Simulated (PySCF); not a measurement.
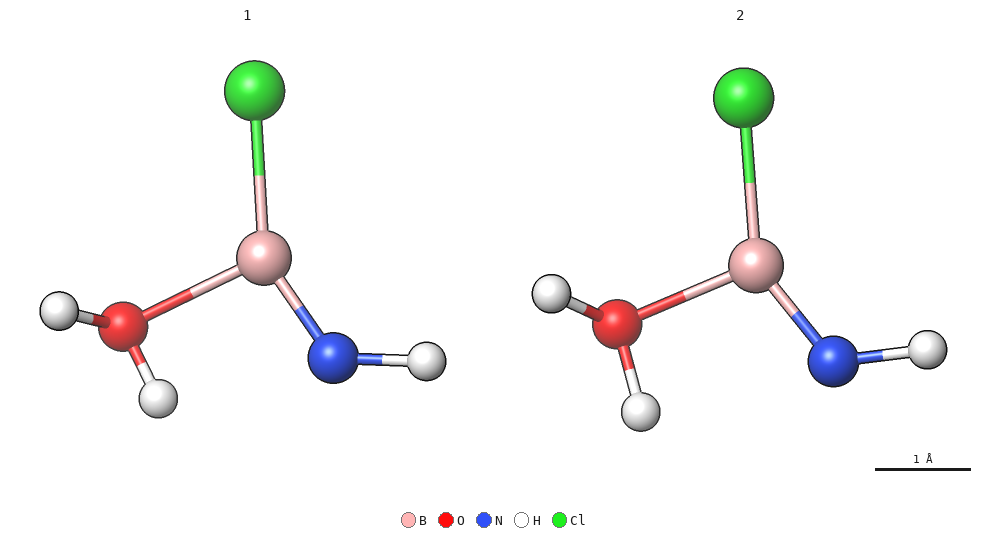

Two geometries of BNH3OCl (started from a transition state, displaced along its imaginary mode), drawn at one scale. One is the start of a relaxation, the other its converged end. Style: ball-and-stick. Shown face on.

The calculation used RKS PBE0-D4/def2-TZVP, density fitting in PySCF 2.14.0. 

**Which geometry has the lower energy?**

Structure 2 is the relaxed one. The atom that moves furthest after the best rigid fit is an H atom (0.20 Å). Largest moves by element: H 0.20 Å, Cl 0.10 Å, N 0.09 Å, B 0.08 Å, O 0.03 Å. Among the contacts that change: H–O 0.866 → 0.980 Å, B–O 1.671 → 1.607 Å, H–N 0.990 → 1.007 Å, B–N 1.300 → 1.312 Å. Among the angles between lasting bonds that change: B–O–H 87.9° → 95.7°, O–B–N 100.0° → 106.9°, B–N–H 127.4° → 122.4°. Over 14 geometry steps the energy falls by 48.4 kJ/mol.

A run of the PBE0-D4/def2-TZVP calculation behind this (7 atoms in its input) took 1.9 min of wall time on 4 threads of Arm Neoverse V1. The host was shared with other jobs.
